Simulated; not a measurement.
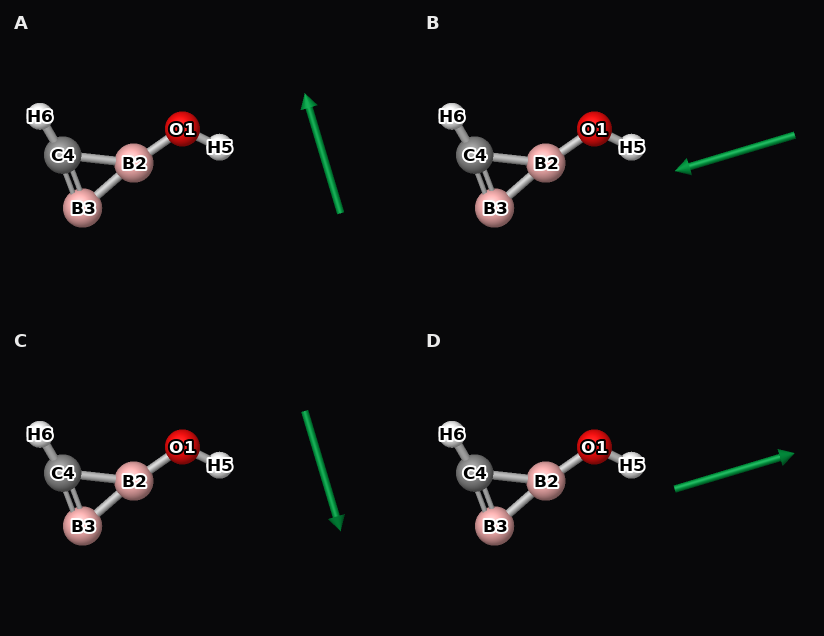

The same molecule four times, each with an arrow. The geometry was computed by an optimisation with PBE0-D4/def2-TZVP. No frequency run is at hand to confirm it as a minimum. Properties computed with RKS PBE0-D4/def2-TZVP.

> Which arrow points along the dipole moment, from the negative to the positive end?

D. The dipole moment is 1.52 D; it points from the side of H6 to the side of H5 (the outermost atoms at the two ends).

The PBE0-D4/def2-TZVP relaxation behind this (6 atoms in its input) took 15 s of wall time on 2 threads of Arm Neoverse V1. The host was shared, so the time is rough. The program was a development build.
